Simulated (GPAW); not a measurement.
**TiO2: molecular dynamics**

System: TiO2, SMILES [O]=[Ti]=[O].
Method: OLYP/real-space grid, scalar-relativistic datasets (GPAW 26.7.0).

The geometry comes from this level: PBE0-D4/def2-TZVP.

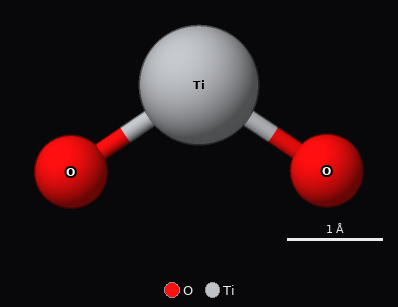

Fig. 1: The structure as given in the input (ball-and-stick view, seen on its broad side). Sticks mark near contacts. Bond lengths as drawn: O–Ti 1.63 Å.

## Input (O2Ti.py)
```python
import numpy as np
from ase import units
from ase.io import read
from ase.md.nvtberendsen import NVTBerendsen
from ase.md.velocitydistribution import MaxwellBoltzmannDistribution, Stationary, ZeroRotation
from gpaw import GPAW, setup_paths
from gpaw.atom.configurations import parameters
from gpaw.atom.generator import Generator

system = read('O2Ti.xyz')
system.center(vacuum=5.0)

for symbol in ['O', 'Ti']:
    Generator(symbol, xcname='GGA_X_OPTX+GGA_C_LYP', scalarrel=True, nofiles=True, txt=None).run(**parameters[symbol])
setup_paths.insert(0, '.')

calc = GPAW(mode='fd',
            h=0.2,
            xc='GGA_X_OPTX+GGA_C_LYP',
            occupations={'name': 'fermi-dirac', 'width': 0.05},
            maxiter=100,
            poissonsolver={'name': 'fd'},
            symmetry='off',
            legacy_gpaw=True,
            txt='O2Ti.txt')
system.calc = calc

rng = np.random.default_rng(513)
MaxwellBoltzmannDistribution(system, temperature_K=100, rng=rng)
Stationary(system)
ZeroRotation(system)
dyn = NVTBerendsen(system, timestep=1.0 * units.fs, temperature_K=100, taut=50 * units.fs, trajectory='md.traj', logfile='-')
dyn.run(30)
```

## File O2Ti.xyz
```
3

O      0.921000     0.928800     0.444600
Ti     0.135000    -0.492000     0.331600
O     -1.056100    -0.436800    -0.776200
```

Run as:
```bash
python O2Ti.py
```

## The program's output
```
DeprecationWarning: Use thermalize_momenta
Time[ps]      Etot[eV]     Epot[eV]     Ekin[eV]    T[K]
0.0000         -20.5363     -20.5534       0.0170    44.0
0.0010         -20.5357     -20.5634       0.0276    71.3
0.0020         -20.5358     -20.5738       0.0380    97.9
0.0030         -20.5362     -20.5827       0.0465   120.0
0.0040         -20.5363     -20.5885       0.0522   134.6
0.0050         -20.5369     -20.5911       0.0542   139.8
0.0060         -20.5372     -20.5898       0.0526   135.5
0.0070         -20.5377     -20.5852       0.0476   122.7
0.0080         -20.5380     -20.5781       0.0401   103.3
0.0090         -20.5381     -20.5691       0.0310    80.0
0.0100         -20.5382     -20.5598       0.0216    55.7
0.0110         -20.5378     -20.5509       0.0131    33.8
0.0120         -20.5373     -20.5437       0.0064    16.5
0.0130         -20.5368     -20.5390       0.0022     5.8
0.0140         -20.5363     -20.5370       0.0007     1.9
0.0150         -20.5361     -20.5384       0.0023     5.9
0.0160         -20.5357     -20.5434       0.0077    19.9
0.0170         -20.5348     -20.5510       0.0162    41.8
0.0180         -20.5344     -20.5607       0.0263    67.7
0.0190         -20.5341     -20.5707       0.0366    94.3
0.0200         -20.5340     -20.5798       0.0458   118.0
0.0210         -20.5339     -20.5866       0.0527   135.9
0.0220         -20.5342     -20.5907       0.0564   145.6
0.0230         -20.5344     -20.5908       0.0565   145.6
0.0240         -20.5346     -20.5873       0.0527   135.9
0.0250         -20.5347     -20.5803       0.0456   117.5
0.0260         -20.5345     -20.5705       0.0361    93.0
0.0270         -20.5341     -20.5597       0.0255    65.8
0.0280         -20.5338     -20.5492       0.0155    39.9
0.0290         -20.5333     -20.5407       0.0074    19.1
0.0300         -20.5326     -20.5350       0.0024     6.3
```

## Trajectory as extended XYZ (Å, eV, eV/Å), 31 frames, from step=0 to step=30
```
3
Properties=species:S:1:pos:R:3:forces:R:3 step=0 time_fs=0.0 energy=-20.55339 temperature=44.0
O     6.9771    6.4208    6.2208    0.5553   1.2047  -0.0054
Ti    6.1911    5.0000    6.1078    0.3652  -1.4362   0.9756
O     5.0000    5.0552    5.0000   -0.9219   0.2596  -0.9474
3
Properties=species:S:1:pos:R:3:forces:R:3 step=1 time_fs=1.0 energy=-20.56336 temperature=71.3
O     6.9786    6.4241    6.2207    0.4485   0.9983  -0.0030
Ti    6.1912    4.9987    6.1085    0.3400  -1.1941   0.8499
O     4.9981    5.0558    4.9981   -0.8066   0.2408  -0.8296
3
Properties=species:S:1:pos:R:3:forces:R:3 step=2 time_fs=2.0 energy=-20.57381 temperature=97.9
O     6.9803    6.4281    6.2206    0.3297   0.7602  -0.0029
Ti    6.1914    4.9971    6.1093    0.3003  -0.9092   0.6926
O     4.9958    5.0565    4.9956   -0.6598   0.2160  -0.6787
3
Properties=species:S:1:pos:R:3:forces:R:3 step=3 time_fs=3.0 energy=-20.58271 temperature=120.0
O     6.9823    6.4325    6.2205    0.2090   0.5047  -0.0111
Ti    6.1917    4.9954    6.1103    0.2487  -0.5979   0.5124
O     4.9930    5.0573    4.9927   -0.4862   0.1814  -0.4962
3
Properties=species:S:1:pos:R:3:forces:R:3 step=4 time_fs=4.0 energy=-20.58850 temperature=134.6
O     6.9843    6.4371    6.2204    0.0805   0.2384  -0.0223
Ti    6.1920    4.9935    6.1114    0.1879  -0.2739   0.3177
O     4.9900    5.0582    4.9896   -0.2938   0.1386  -0.2936
3
Properties=species:S:1:pos:R:3:forces:R:3 step=5 time_fs=5.0 energy=-20.59110 temperature=139.8
O     6.9865    6.4419    6.2203   -0.0512  -0.0203  -0.0348
Ti    6.1924    4.9916    6.1126    0.1209   0.0493   0.1175
O     4.9868    5.0592    4.9863   -0.0989   0.0967  -0.0913
3
Properties=species:S:1:pos:R:3:forces:R:3 step=6 time_fs=6.0 energy=-20.58977 temperature=135.5
O     6.9885    6.4467    6.2202   -0.1805  -0.2663  -0.0482
Ti    6.1928    4.9897    6.1137    0.0516   0.3604  -0.0797
O     4.9836    5.0602    4.9829    0.0969   0.0555   0.1015
3
Properties=species:S:1:pos:R:3:forces:R:3 step=7 time_fs=7.0 energy=-20.58525 temperature=122.7
O     6.9905    6.4512    6.2200   -0.3010  -0.4982  -0.0534
Ti    6.1932    4.9878    6.1149   -0.0176   0.6508  -0.2678
O     4.9804    5.0612    4.9796    0.2836   0.0163   0.2760
3
Properties=species:S:1:pos:R:3:forces:R:3 step=8 time_fs=8.0 energy=-20.57810 temperature=103.3
O     6.9923    6.4554    6.2198   -0.4061  -0.7190  -0.0506
Ti    6.1935    4.9861    6.1160   -0.0839   0.9125  -0.4409
O     4.9775    5.0622    4.9765    0.4557  -0.0204   0.4432
3
Properties=species:S:1:pos:R:3:forces:R:3 step=9 time_fs=9.0 energy=-20.56915 temperature=80.0
O     6.9939    6.4591    6.2196   -0.4922  -0.9292  -0.0439
Ti    6.1939    4.9846    6.1170   -0.1456   1.1393  -0.5943
O     4.9748    5.0631    4.9736    0.6122  -0.0522   0.5983
3
Properties=species:S:1:pos:R:3:forces:R:3 step=10 time_fs=10.0 energy=-20.55983 temperature=55.7
O     6.9952    6.4622    6.2194   -0.5560  -1.1034  -0.0347
Ti    6.1943    4.9832    6.1179   -0.2012   1.3279  -0.7253
O     4.9724    5.0640    4.9712    0.7461  -0.0783   0.7312
3
Properties=species:S:1:pos:R:3:forces:R:3 step=11 time_fs=11.0 energy=-20.55089 temperature=33.8
O     6.9962    6.4647    6.2191   -0.6010  -1.2321  -0.0253
Ti    6.1946    4.9821    6.1187   -0.2494   1.4755  -0.8321
O     4.9705    5.0648    4.9691    0.8513  -0.0985   0.8376
3
Properties=species:S:1:pos:R:3:forces:R:3 step=12 time_fs=12.0 energy=-20.54370 temperature=16.5
O     6.9968    6.4664    6.2189   -0.6311  -1.3187  -0.0172
Ti    6.1948    4.9813    6.1193   -0.2896   1.5803  -0.9133
O     4.9691    5.0655    4.9676    0.9280  -0.1129   0.9161
3
Properties=species:S:1:pos:R:3:forces:R:3 step=13 time_fs=13.0 energy=-20.53899 temperature=5.8
O     6.9970    6.4674    6.2186   -0.6467  -1.3680  -0.0110
Ti    6.1951    4.9808    6.1197   -0.3215   1.6429  -0.9692
O     4.9682    5.0662    4.9665    0.9782  -0.1248   0.9681
3
Properties=species:S:1:pos:R:3:forces:R:3 step=14 time_fs=14.0 energy=-20.53702 temperature=1.9
O     6.9969    6.4675    6.2183   -0.6476  -1.3812  -0.0072
Ti    6.1952    4.9805    6.1200   -0.3456   1.6630  -1.0001
O     4.9678    5.0668    4.9659    1.0030  -0.1327   0.9951
3
Properties=species:S:1:pos:R:3:forces:R:3 step=15 time_fs=15.0 energy=-20.53838 temperature=5.9
O     6.9963    6.4668    6.2180   -0.6320  -1.3560  -0.0050
Ti    6.1954    4.9806    6.1201   -0.3612   1.6355  -1.0034
O     4.9680    5.0674    4.9659    0.9997  -0.1360   0.9951
3
Properties=species:S:1:pos:R:3:forces:R:3 step=16 time_fs=16.0 energy=-20.54340 temperature=19.9
O     6.9953    6.4651    6.2176   -0.5989  -1.2860  -0.0052
Ti    6.1954    4.9809    6.1201   -0.3670   1.5559  -0.9758
O     4.9689    5.0679    4.9665    0.9655  -0.1333   0.9647
3
Properties=species:S:1:pos:R:3:forces:R:3 step=17 time_fs=17.0 energy=-20.55101 temperature=41.8
O     6.9939    6.4626    6.2172   -0.5489  -1.1661  -0.0059
Ti    6.1954    4.9817    6.1198   -0.3620   1.4264  -0.9174
O     4.9704    5.0683    4.9678    0.9009  -0.1236   0.9035
3
Properties=species:S:1:pos:R:3:forces:R:3 step=18 time_fs=18.0 energy=-20.56065 temperature=67.7
O     6.9921    6.4592    6.2168   -0.4757  -0.9883  -0.0045
Ti    6.1953    4.9827    6.1193   -0.3469   1.2494  -0.8296
O     4.9725    5.0686    4.9696    0.8062  -0.1080   0.8099
3
Properties=species:S:1:pos:R:3:forces:R:3 step=19 time_fs=19.0 energy=-20.57071 temperature=94.3
O     6.9900    6.4552    6.2164   -0.3811  -0.7693  -0.0023
Ti    6.1951    4.9839    6.1186   -0.3218   1.0296  -0.7144
O     4.9750    5.0688    4.9720    0.6843  -0.0865   0.6852
3
Properties=species:S:1:pos:R:3:forces:R:3 step=20 time_fs=20.0 energy=-20.57980 temperature=118.0
O     6.9877    6.4507    6.2160   -0.2677  -0.5366   0.0042
Ti    6.1949    4.9854    6.1178   -0.2874   0.7724  -0.5743
O     4.9780    5.0690    4.9747    0.5376  -0.0572   0.5351
3
Properties=species:S:1:pos:R:3:forces:R:3 step=21 time_fs=21.0 energy=-20.58659 temperature=135.9
O     6.9852    6.4459    6.2156   -0.1404  -0.2917   0.0137
Ti    6.1946    4.9870    6.1169   -0.2445   0.4840  -0.4126
O     4.9813    5.0690    4.9778    0.3712  -0.0236   0.3663
3
Properties=species:S:1:pos:R:3:forces:R:3 step=22 time_fs=22.0 energy=-20.59068 temperature=145.6
O     6.9827    6.4409    6.2153   -0.0079  -0.0408   0.0189
Ti    6.1943    4.9887    6.1160   -0.1940   0.1724  -0.2334
O     4.9848    5.0691    4.9811    0.1854   0.0122   0.1886
3
Properties=species:S:1:pos:R:3:forces:R:3 step=23 time_fs=23.0 energy=-20.59083 temperature=145.6
O     6.9802    6.4358    6.2149    0.1231   0.2280   0.0253
Ti    6.1939    4.9904    6.1149   -0.1373  -0.1535  -0.0417
O     4.9885    5.0691    4.9845   -0.0211   0.0473  -0.0041
3
Properties=species:S:1:pos:R:3:forces:R:3 step=24 time_fs=24.0 energy=-20.58728 temperature=135.9
O     6.9777    6.4309    6.2146    0.2510   0.5016   0.0336
Ti    6.1935    4.9920    6.1139   -0.0754  -0.4810   0.1557
O     4.9921    5.0691    4.9879   -0.2321   0.0786  -0.2026
3
Properties=species:S:1:pos:R:3:forces:R:3 step=25 time_fs=25.0 energy=-20.58025 temperature=117.5
O     6.9755    6.4262    6.2143    0.3823   0.7641   0.0407
Ti    6.1931    4.9936    6.1129   -0.0107  -0.7983   0.3514
O     4.9956    5.0691    4.9912   -0.4399   0.1083  -0.3939
3
Properties=species:S:1:pos:R:3:forces:R:3 step=26 time_fs=26.0 energy=-20.57053 temperature=93.0
O     6.9734    6.4220    6.2140    0.5192   1.0123   0.0436
Ti    6.1927    4.9949    6.1120    0.0546  -1.0922   0.5379
O     4.9988    5.0692    4.9942   -0.6350   0.1397  -0.5717
3
Properties=species:S:1:pos:R:3:forces:R:3 step=27 time_fs=27.0 energy=-20.55965 temperature=65.8
O     6.9718    6.4184    6.2138    0.6416   1.2326   0.0465
Ti    6.1923    4.9961    6.1112    0.1184  -1.3479   0.7067
O     5.0016    5.0693    4.9969   -0.8056   0.1666  -0.7322
3
Properties=species:S:1:pos:R:3:forces:R:3 step=28 time_fs=28.0 energy=-20.54925 temperature=39.9
O     6.9704    6.4155    6.2135    0.7405   1.4108   0.0504
Ti    6.1920    4.9970    6.1105    0.1785  -1.5536   0.8503
O     5.0040    5.0696    4.9991   -0.9477   0.1852  -0.8711
3
Properties=species:S:1:pos:R:3:forces:R:3 step=29 time_fs=29.0 energy=-20.54071 temperature=19.1
O     6.9696    6.4134    6.2133    0.8094   1.5356   0.0539
Ti    6.1917    4.9975    6.1100    0.2325  -1.6992   0.9625
O     5.0059    5.0699    5.0009   -1.0588   0.1977  -0.9817
3
Properties=species:S:1:pos:R:3:forces:R:3 step=30 time_fs=30.0 energy=-20.53500 temperature=6.3
O     6.9692    6.4122    6.2131    0.8462   1.6037   0.0561
Ti    6.1914    4.9978    6.1097    0.2789  -1.7786   1.0395
O     5.0071    5.0704    5.0021   -1.1354   0.2055  -1.0584
```

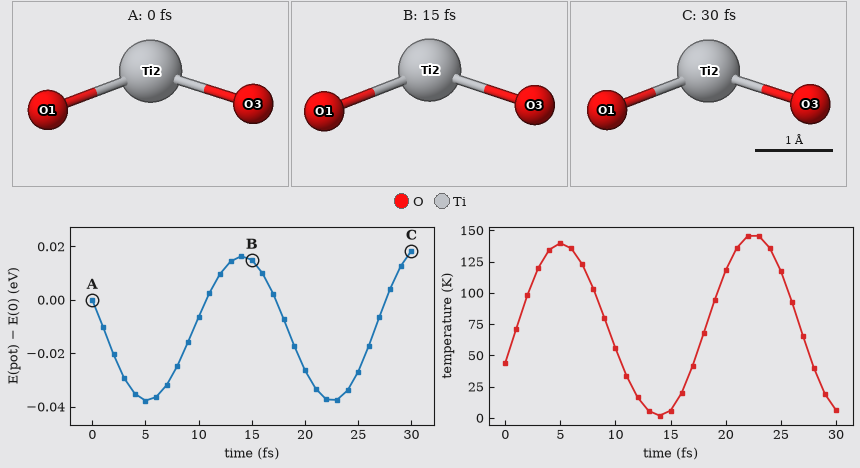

Fig. 2: Frames of the molecular dynamics (ball-and-stick, seen at an oblique angle) above the curves, on which the letters mark them. The trajectory kept here has 31 frames over 30 fs. The temperature starts at 44 K, ranges from 2 to 146 K and averages 78 K over the second half. The potential energy ends 0.018 eV above its first value. After an unweighted best fit of the last frame on the first, the root-mean-square displacement is 0.01 Å.

## Summary

```csv
quantity,value
outcome,finished
mean temperature over the second half,78 K
trajectory,"31 frames kept, 30 fs"
hardware,"1 thread of Arm Neoverse V2, 24 GiB of memory available, shared host"
wall time,6.3 min
peak memory,0.47 GiB
```

## Remarks

Further notes kept with the run: datasets made with stock radii, not tested. So short a trajectory is not equilibrated.
